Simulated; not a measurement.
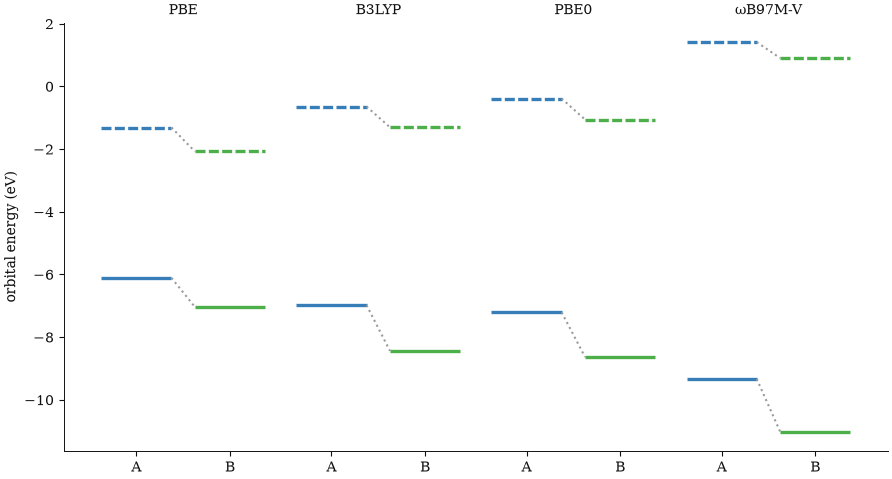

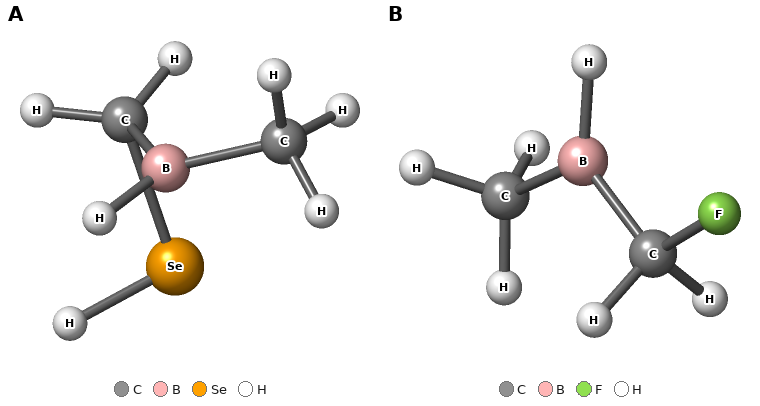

One change: A, C₂H₇BSe (SMILES CBC[SeH]), becomes B, C₂H₆BF (SMILES CBCF). SeH on C is replaced by F. HOMO (solid) and LUMO (dashed) computed in def2-TZVPP at PBE0-D4/def2-TZVP geometries, both minima by their frequencies, gas phase. Empty levels above zero depend strongly on the basis.

Q: What does the change do to HOMO and LUMO?

A: PBE: the HOMO falls by 0.93 eV, the LUMO falls by 0.76 eV, and the separation goes from 4.80 to 4.96 eV. B3LYP: the HOMO falls by 1.46 eV, the LUMO falls by 0.66 eV, and the separation goes from 6.34 to 7.14 eV. PBE0: the HOMO falls by 1.43 eV, the LUMO falls by 0.67 eV, and the separation goes from 6.82 to 7.58 eV. ωB97M-V: the HOMO falls by 1.68 eV, the LUMO falls by 0.51 eV, and the separation goes from 10.75 to 11.92 eV.

Q: Do the functionals agree on the effect?

A: They agree on the direction for both levels; the HOMO shift lies between −1.68 and −0.93 eV and the LUMO shift between −0.76 and −0.51 eV, while the separations themselves differ by up to 7.0 eV between functionals.

Note: one conformer of each flexible molecule.
